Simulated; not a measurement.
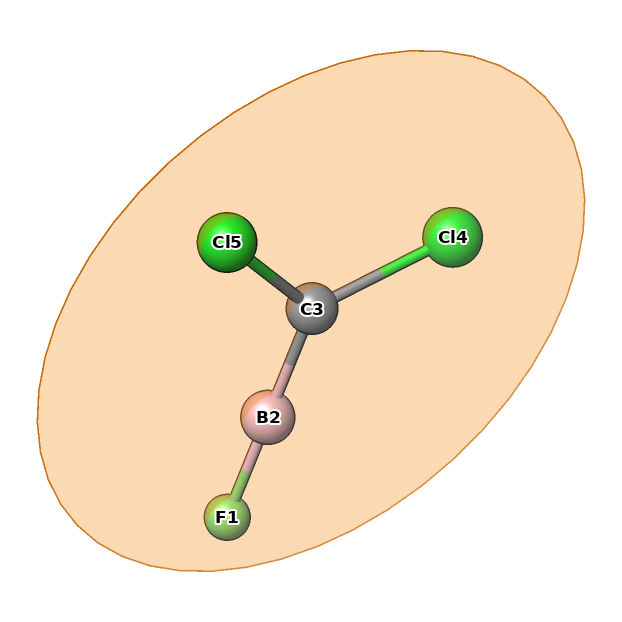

A disc through the centre of mass is drawn in. Distant atoms are faded towards the background colour. Computed geometry: PBE-D4/def2-SVP optimisation. No frequency run is at hand to confirm it as a minimum.

Is the plane of the disc a mirror plane of the structure?

Answer. Yes. The reflection leaves F1, B2, C3, Cl4, Cl5 in place. The point group is C2v.

The calculation behind this (5 atoms in its input) took 4.4 s (wall time) on 2 threads of Intel Xeon 6975P-C. The host was shared, so the time is rough. The program was a development build.
